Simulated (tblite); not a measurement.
**Geometry relaxation, with input and output: C₃H₁₆Si₄**

- system: C₃H₁₆Si₄
- method: GFN2-xTB geometry optimisation, gas phase (tblite 0.8.0)

It belongs to a series of runs on one base structure; here: C replaced by Si.

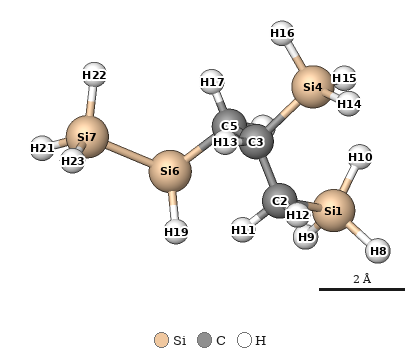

Fig. 1: The input geometry (ball-and-stick view, seen at a tilt; atoms are numbered from 1 in the order of the input). Bond lengths as drawn: C–C 1.49 to 1.50 Å, C–H 1.11 to 1.13 Å, C–Si 1.84 to 1.88 Å, H–Si 1.45 to 1.49 Å and Si–Si 2.25 Å.

### Summary

- outcome: converged
- total energy: −584.3565 eV
- hardware: 1 CPU thread, shared host
- wall time: 4.1 s
- peak memory: 0.18 GiB

### Input file
```
{"job": {"kind": "relax", "xc": "GFN2-xTB", "basis": "xTB"}, "charge": 0, "multiplicity": 1}
Si     2.463300    -1.016300     0.326000
C      1.277900     0.198300     1.085000
C      0.403600     0.880900     0.071600
Si     1.405700     1.849300    -1.196900
C     -0.387000    -0.127100    -0.693500
Si    -1.518200    -1.205300     0.280600
Si    -3.547800    -0.250800     0.439300
H      3.735200    -0.984800     1.100300
H      1.888500    -2.359600     0.466500
H      2.715900    -0.757500    -1.098000
H      0.584700    -0.360100     1.776500
H      1.837400     0.930800     1.729500
H     -0.233800     1.585200     0.670400
H      2.397900     2.685100    -0.543800
H      1.978300     0.887000    -2.146000
H      0.413900     2.636500    -1.957600
H     -1.044200     0.403300    -1.448300
H      0.324000    -0.784100    -1.241800
H     -1.019900    -1.598900     1.591300
H     -1.712300    -2.444900    -0.506200
H     -4.580000    -1.286600     0.473700
H     -3.738300     0.526200    -0.798400
H     -3.649200     0.620100     1.629800
```

The first line tells a small driver script what to run in tblite; the rest is the geometry in Å.

Launched with:
```bash
OMP_NUM_THREADS=1 python <driver script> task.json out
```

### Output
```
step      E/eV     max force
  0    -583.71684    1.613
  1    -583.88097    0.664
  2    -583.93037    0.468
  3    -583.97705    0.541
  4    -584.02873    0.451
  5    -584.06377    0.378
  6    -584.09296    0.418
  7    -584.11856    0.442
  8    -584.13989    0.307
  9    -584.15881    0.249
 10    -584.17428    0.274
 11    -584.18462    0.256
 12    -584.19242    0.178
 13    -584.19977    0.185
 14    -584.20717    0.159
 15    -584.21435    0.206
 16    -584.22033    0.184
 17    -584.22545    0.164
 18    -584.23042    0.152
 19    -584.23530    0.176
 20    -584.23985    0.211
 21    -584.24372    0.171
 22    -584.24715    0.146
 23    -584.25058    0.169
 24    -584.25361    0.167
 25    -584.25564    0.101
 26    -584.25684    0.081
 27    -584.25779    0.075
 28    -584.25900    0.120
 29    -584.26048    0.135
 30    -584.26193    0.093
 31    -584.26313    0.078
 32    -584.26417    0.101
 33    -584.26504    0.100
 34    -584.26576    0.070
 35    -584.26637    0.049
 36    -584.26699    0.066
 37    -584.26788    0.103
 38    -584.26915    0.125
 39    -584.27059    0.118
 40    -584.27182    0.095
 41    -584.27275    0.075
 42    -584.27347    0.068
 43    -584.27408    0.061
 44    -584.27460    0.058
 45    -584.27505    0.067
 46    -584.27560    0.067
 47    -584.27634    0.079
 48    -584.27720    0.073
 49    -584.27794    0.062
 50    -584.27853    0.081
 51    -584.27918    0.082
 52    -584.28001    0.086
 53    -584.28094    0.083
 54    -584.28174    0.056
 55    -584.28242    0.055
 56    -584.28317    0.061
 57    -584.28420    0.086
 58    -584.28537    0.092
 59    -584.28631    0.063
 60    -584.28698    0.065
 61    -584.28770    0.074
 62    -584.28871    0.079
 63    -584.29002    0.078
 64    -584.29127    0.075
 65    -584.29219    0.069
 66    -584.29294    0.062
 67    -584.29372    0.073
 68    -584.29460    0.068
 69    -584.29559    0.058
 70    -584.29662    0.063
 71    -584.29728    0.068
 72    -584.29839    0.066
 73    -584.29939    0.075
 74    -584.30028    0.064
 75    -584.30099    0.067
 76    -584.30177    0.065
 77    -584.30256    0.057
 78    -584.30321    0.062
 79    -584.30364    0.063
 80    -584.30397    0.043
 81    -584.30435    0.042
 82    -584.30491    0.040
 83    -584.30529    0.043
 84    -584.30568    0.039
 85    -584.30615    0.043
 86    -584.30673    0.050
 87    -584.30736    0.048
 88    -584.30788    0.042
 89    -584.30830    0.041
 90    -584.30883    0.056
 91    -584.30963    0.072
 92    -584.31064    0.081
 93    -584.31157    0.076
 94    -584.31227    0.090
 95    -584.31288    0.097
 96    -584.31365    0.101
 97    -584.31489    0.109
 98    -584.31806    0.135
 99    -584.31968    0.097
100    -584.32100    0.056
101    -584.32170    0.050
102    -584.32235    0.057
103    -584.32323    0.066
104    -584.32478    0.094
105    -584.32618    0.085
106    -584.32711    0.061
107    -584.32763    0.055
108    -584.32810    0.052
109    -584.32882    0.069
110    -584.32995    0.098
111    -584.33128    0.105
112    -584.33235    0.069
113    -584.33306    0.066
114    -584.33365    0.067
115    -584.33424    0.067
116    -584.33480    0.063
117    -584.33525    0.054
118    -584.33560    0.048
119    -584.33590    0.040
120    -584.33618    0.044
121    -584.33644    0.043
122    -584.33668    0.032
123    -584.33692    0.030
124    -584.33719    0.045
125    -584.33755    0.055
126    -584.33797    0.042
127    -584.33838    0.050
128    -584.33874    0.062
129    -584.33915    0.078
130    -584.33967    0.074
131    -584.34022    0.047
132    -584.34069    0.051
133    -584.34110    0.070
134    -584.34160    0.093
135    -584.34226    0.097
136    -584.34293    0.071
137    -584.34344    0.046
138    -584.34383    0.048
139    -584.34427    0.057
140    -584.34490    0.073
141    -584.34568    0.064
142    -584.34646    0.061
143    -584.34705    0.051
144    -584.34750    0.052
145    -584.34791    0.044
146    -584.34830    0.043
147    -584.34870    0.039
148    -584.34914    0.048
149    -584.34959    0.044
150    -584.34994    0.034
151    -584.35017    0.028
152    -584.35036    0.031
153    -584.35057    0.040
154    -584.35082    0.036
155    -584.35108    0.033
156    -584.35130    0.037
157    -584.35149    0.033
158    -584.35167    0.029
159    -584.35185    0.030
160    -584.35205    0.036
161    -584.35231    0.053
162    -584.35264    0.065
163    -584.35300    0.060
164    -584.35330    0.041
165    -584.35351    0.029
166    -584.35365    0.026
167    -584.35375    0.026
168    -584.35383    0.022
169    -584.35392    0.019
170    -584.35403    0.023
171    -584.35415    0.032
172    -584.35426    0.037
173    -584.35435    0.031
174    -584.35444    0.021
175    -584.35454    0.020
176    -584.35464    0.028
177    -584.35473    0.034
178    -584.35480    0.029
179    -584.35487    0.019
180    -584.35493    0.016
181    -584.35498    0.018
182    -584.35502    0.017
183    -584.35506    0.017
184    -584.35509    0.019
185    -584.35512    0.023
186    -584.35517    0.023
187    -584.35521    0.018
188    -584.35524    0.012
189    -584.35526    0.011
190    -584.35528    0.013
191    -584.35531    0.015
192    -584.35535    0.014
193    -584.35539    0.013
194    -584.35543    0.014
195    -584.35548    0.017
196    -584.35553    0.016
197    -584.35557    0.012
198    -584.35560    0.012
199    -584.35564    0.013
200    -584.35568    0.020
201    -584.35574    0.025
202    -584.35580    0.021
203    -584.35585    0.015
204    -584.35589    0.018
205    -584.35595    0.021
206    -584.35603    0.026
207    -584.35610    0.024
208    -584.35615    0.016
209    -584.35619    0.022
210    -584.35624    0.024
211    -584.35629    0.018
212    -584.35633    0.015
213    -584.35636    0.010
214    -584.35639    0.015
215    -584.35642    0.016
216    -584.35645    0.012
217    -584.35647    0.011
218    -584.35648    0.008
```

### Trajectory as extended XYZ (Å, eV, eV/Å), 5 of the 219 frames kept, from step=0 to step=218
```
23
Properties=species:S:1:pos:R:3:forces:R:3 step=0 energy=-583.71684
Si    2.4633   -1.0163    0.3260    0.9770  -0.9170   0.1310
C     1.2779    0.1983    1.0850   -0.1810   0.0690   1.6010
C     0.4036    0.8809    0.0716    0.1140   1.2380   0.7230
Si    1.4057    1.8493   -1.1969   -0.2680   0.4960  -0.5780
C    -0.3870   -0.1271   -0.6935   -0.2020   0.2160  -1.5790
Si   -1.5182   -1.2053    0.2806   -0.6880  -1.3680   0.4110
Si   -3.5478   -0.2508    0.4393   -0.4930   0.4510   0.1110
H     3.7352   -0.9848    1.1003   -0.2870   0.0090  -0.2790
H     1.8885   -2.3596    0.4665    0.0490  -0.0410  -0.0780
H     2.7159   -0.7575   -1.0980    0.1850  -0.2040   0.2680
H     0.5847   -0.3601    1.7765    0.8570   0.5330  -0.2850
H     1.8374    0.9308    1.7295   -0.5580  -0.4390  -0.5830
H    -0.2338    1.5852    0.6704   -0.0310  -0.4290  -0.6580
H     2.3979    2.6851   -0.5438    0.1460   0.0960  -0.0010
H     1.9783    0.8870   -2.1460    0.0420   0.3320  -0.0440
H     0.4139    2.6365   -1.9576    0.1980   0.0350   0.0890
H    -1.0442    0.4033   -1.4483    0.7990  -0.5000   0.4230
H     0.3240   -0.7841   -1.2418   -0.4610   0.4930   0.0570
H    -1.0199   -1.5989    1.5913    0.1100  -0.2270   0.1230
H    -1.7123   -2.4449   -0.5062    0.2150   0.0110   0.1410
H    -4.5800   -1.2866    0.4737   -0.1110   0.1470   0.0750
H    -3.7383    0.5262   -0.7984   -0.2150   0.0860   0.2070
H    -3.6492    0.6201    1.6298   -0.1980  -0.0870  -0.2750
23
Properties=species:S:1:pos:R:3:forces:R:3 step=54 energy=-584.28174
Si    2.5458   -1.1532    0.4455    0.0150  -0.0080  -0.0180
C     1.3632    0.2187    1.0335   -0.0030  -0.0220  -0.0270
C     0.4108    0.8015   -0.0158   -0.0050  -0.0110  -0.0400
Si    1.2777    2.0051   -1.2213    0.0280   0.0270  -0.0200
C    -0.3286   -0.2890   -0.7967   -0.0260  -0.0190  -0.0030
Si   -1.5941   -1.2957    0.2201   -0.0290  -0.0060   0.0050
Si   -3.5979   -0.1681    0.4752    0.0410  -0.0190  -0.0060
H     3.6728   -1.2404    1.3796   -0.0240   0.0190   0.0210
H     1.8631   -2.4522    0.4262    0.0090   0.0370  -0.0120
H     3.0748   -0.8551   -0.8884    0.0020  -0.0020   0.0140
H     0.7719   -0.1890    1.8580    0.0260   0.0110   0.0390
H     1.9538    1.0340    1.4601   -0.0250  -0.0110   0.0120
H    -0.3485    1.3911    0.5221    0.0280  -0.0010   0.0020
H     2.2110    2.8732   -0.5002   -0.0090  -0.0110   0.0210
H     1.9989    1.2678   -2.2590   -0.0050  -0.0030  -0.0020
H     0.2466    2.8365   -1.8502   -0.0120  -0.0210  -0.0160
H    -0.8580    0.1704   -1.6376   -0.0380   0.0320   0.0250
H     0.4009   -0.9653   -1.2475    0.0350   0.0200   0.0250
H    -1.0118   -1.6854    1.5149   -0.0090  -0.0070  -0.0270
H    -1.7729   -2.5599   -0.5099   -0.0140  -0.0420  -0.0090
H    -4.7150   -1.1100    0.5955   -0.0010   0.0270   0.0060
H    -3.9168    0.7056   -0.6600    0.0080   0.0060   0.0030
H    -3.6524    0.6864    1.6658    0.0070   0.0050   0.0040
23
Properties=species:S:1:pos:R:3:forces:R:3 step=109 energy=-584.32882
Si    2.5994   -0.9925    0.5895    0.0030  -0.0100   0.0670
C     1.1547    0.1746    1.0052    0.0010   0.0260   0.0220
C     0.2916    0.6861   -0.1512    0.0030  -0.0010   0.0020
Si    1.1834    1.9146   -1.3123   -0.0360   0.0550   0.0220
C    -0.3421   -0.4597   -0.9421    0.0020   0.0120  -0.0290
Si   -1.6386   -1.4509    0.0471   -0.0170  -0.0250  -0.0550
Si   -3.2939    0.0148    0.7237    0.0110   0.0340  -0.0110
H     3.3838   -1.1758    1.8190   -0.0410   0.0050  -0.0480
H     2.1321   -2.3090    0.1448   -0.0110   0.0190   0.0130
H     3.4608   -0.4089   -0.4380    0.0130   0.0120  -0.0280
H     0.5099   -0.3422    1.7253    0.0270   0.0410  -0.0160
H     1.5608    1.0397    1.5382    0.0020  -0.0060  -0.0030
H    -0.5351    1.2624    0.2979    0.0170  -0.0080   0.0060
H     1.7861    2.9858   -0.5155    0.0100  -0.0080   0.0080
H     2.2125    1.2787   -2.1326   -0.0190  -0.0460  -0.0020
H     0.1536    2.4898   -2.1869    0.0370  -0.0130  -0.0030
H    -0.8512   -0.0428   -1.8177    0.0300  -0.0240   0.0000
H     0.4462   -1.1107   -1.3262   -0.0280   0.0090  -0.0040
H    -0.9813   -2.1730    1.1476   -0.0260  -0.0210  -0.0030
H    -2.1392   -2.5031   -0.8540    0.0070   0.0020   0.0160
H    -4.5763   -0.6480    0.9716    0.0020  -0.0090   0.0080
H    -3.5581    1.0572   -0.2790    0.0090  -0.0300   0.0160
H    -2.9636    0.7399    1.9557    0.0030  -0.0140   0.0210
23
Properties=species:S:1:pos:R:3:forces:R:3 step=164 energy=-584.35330
Si    2.4534   -0.9175    0.7596    0.0280  -0.0110  -0.0090
C     0.9918    0.2752    0.9924    0.0080  -0.0050  -0.0060
C     0.2439    0.7301   -0.2624   -0.0070   0.0130  -0.0140
Si    1.2580    1.8784   -1.4042    0.0230   0.0070  -0.0250
C    -0.3194   -0.4469   -1.0620    0.0060   0.0000   0.0090
Si   -1.6318   -1.4799   -0.1360    0.0360  -0.0200  -0.0010
Si   -3.1148   -0.0710    0.9350   -0.0040  -0.0160   0.0130
H     3.1727   -0.9937    2.0357   -0.0020   0.0070  -0.0080
H     1.9945   -2.2653    0.4169   -0.0140  -0.0120  -0.0110
H     3.3641   -0.4331   -0.2805   -0.0090   0.0030   0.0150
H     0.2790   -0.2033    1.6725   -0.0140   0.0010   0.0130
H     1.3556    1.1619    1.5192   -0.0060   0.0130  -0.0100
H    -0.6147    1.3277    0.0821   -0.0200   0.0080   0.0090
H     2.0067    2.8592   -0.6168   -0.0040  -0.0060   0.0210
H     2.1763    1.1024   -2.2382    0.0080  -0.0070   0.0070
H     0.3146    2.5817   -2.2802   -0.0010  -0.0070   0.0030
H    -0.7814   -0.0593   -1.9751    0.0010  -0.0010   0.0070
H     0.5041   -1.0866   -1.3859    0.0020   0.0000  -0.0130
H    -0.9607   -2.4146    0.7842   -0.0100   0.0140  -0.0160
H    -2.2698   -2.3370   -1.1493   -0.0040  -0.0050   0.0090
H    -4.3839   -0.7321    1.2489    0.0000   0.0080   0.0020
H    -3.4515    1.1179    0.1441   -0.0120   0.0070  -0.0060
H    -2.5914    0.4327    2.2100   -0.0060   0.0080   0.0120
23
Properties=species:S:1:pos:R:3:forces:R:3 step=218 energy=-584.35648
Si    2.4133   -0.9271    0.7654    0.0070  -0.0020   0.0020
C     0.9738    0.2978    0.9729    0.0050  -0.0030   0.0010
C     0.2408    0.7508   -0.2918    0.0010  -0.0030   0.0020
Si    1.2941    1.8732   -1.4244   -0.0030  -0.0040   0.0030
C    -0.3332   -0.4248   -1.0849    0.0000   0.0000   0.0010
Si   -1.6127   -1.4755   -0.1328   -0.0010   0.0000  -0.0010
Si   -3.0966   -0.1006    0.9837    0.0020  -0.0010  -0.0030
H     3.0573   -1.0736    2.0751   -0.0020   0.0000  -0.0060
H     1.9443   -2.2460    0.3339   -0.0020   0.0030   0.0010
H     3.3931   -0.4181   -0.1964    0.0000  -0.0010   0.0030
H     0.2492   -0.1541    1.6595   -0.0040   0.0020  -0.0020
H     1.3539    1.1862    1.4858    0.0010   0.0000   0.0020
H    -0.6135    1.3627    0.0404    0.0010   0.0010  -0.0010
H     1.9699    2.8937   -0.6209    0.0010   0.0010   0.0000
H     2.2783    1.0871   -2.1690   -0.0030   0.0000   0.0020
H     0.3881    2.5215   -2.3774    0.0000   0.0040  -0.0050
H    -0.8213   -0.0326   -1.9821    0.0010  -0.0020   0.0000
H     0.4847   -1.0571   -1.4368    0.0000   0.0020  -0.0010
H    -0.9139   -2.4085    0.7660    0.0020   0.0010  -0.0040
H    -2.2680   -2.3344   -1.1338    0.0000  -0.0020   0.0020
H    -4.3383   -0.7930    1.3363   -0.0030   0.0010   0.0010
H    -3.4913    1.0748    0.1981   -0.0030   0.0010   0.0010
H    -2.5565    0.4246    2.2433    0.0020   0.0020   0.0000
```

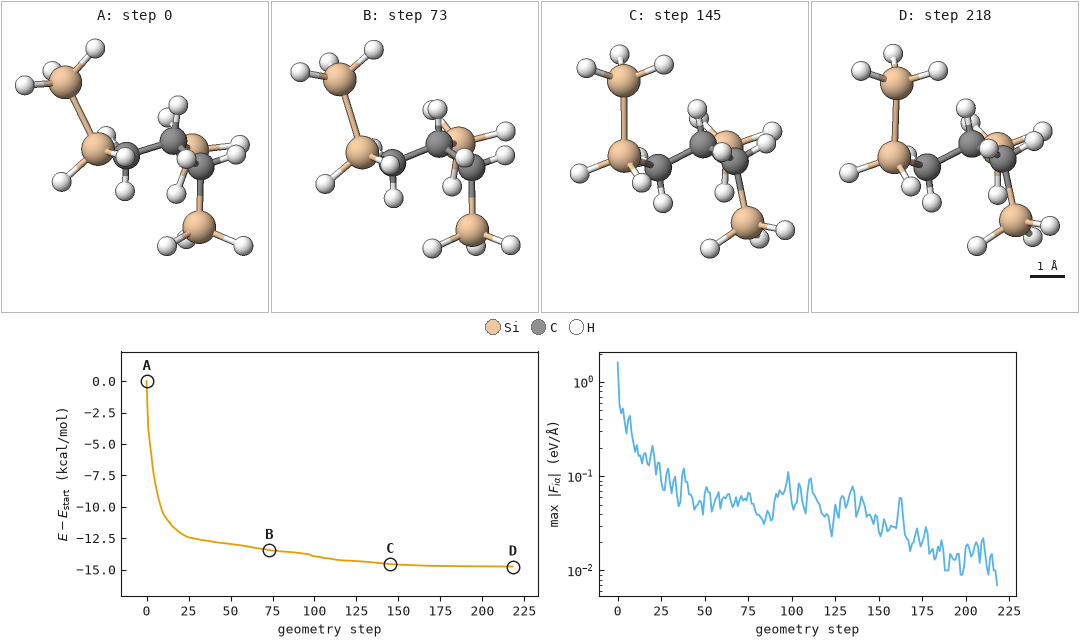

Fig. 2: Frames of the relaxation (ball-and-stick view, seen at a tilt) above the curves, on which the letters mark them (steps are counted from 0).

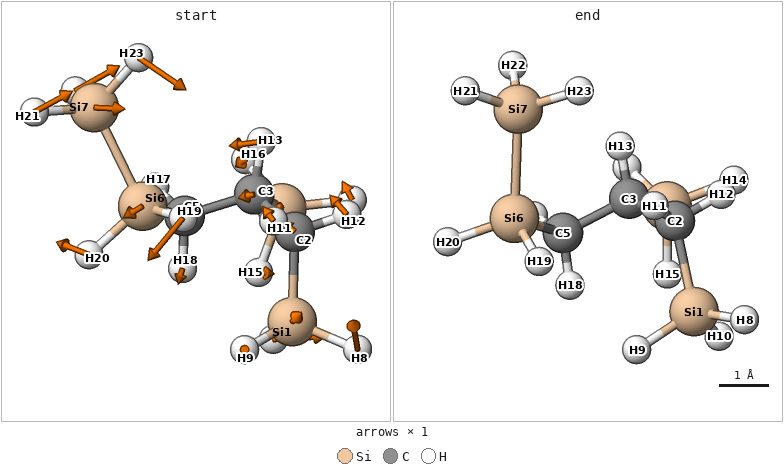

Fig. 3: Before (left) and after (right) the relaxation, at one scale (ball-and-stick view, seen at a tilt). The orange arrows give the displacements, at true length. H23 moves most after the best rigid fit: 1.26 Å. By element the largest moves are H 1.26 Å, Si 0.70 Å, C 0.49 Å. Distances before and after: C5–Si6 1.841 → 1.910 Å, Si6–Si7 2.248 → 2.311 Å, Si1–C2 1.859 → 1.901 Å, C5–H17 1.133 → 1.094 Å. Among the angles that change: Si7–Si6–H20 105.9° → 112.9°, C5–C3–H13 113.4° → 107.0°, C5–Si6–H19 115.1° → 109.6°. Over 218 geometry steps the energy falls by 14.8 kcal/mol. The largest force component goes from 1.6 to 0.007 eV/Å. (Atoms are counted from 1 in the order of the input.)

Hardware: one thread of Arm Neoverse N1. The machine was shared with other jobs.
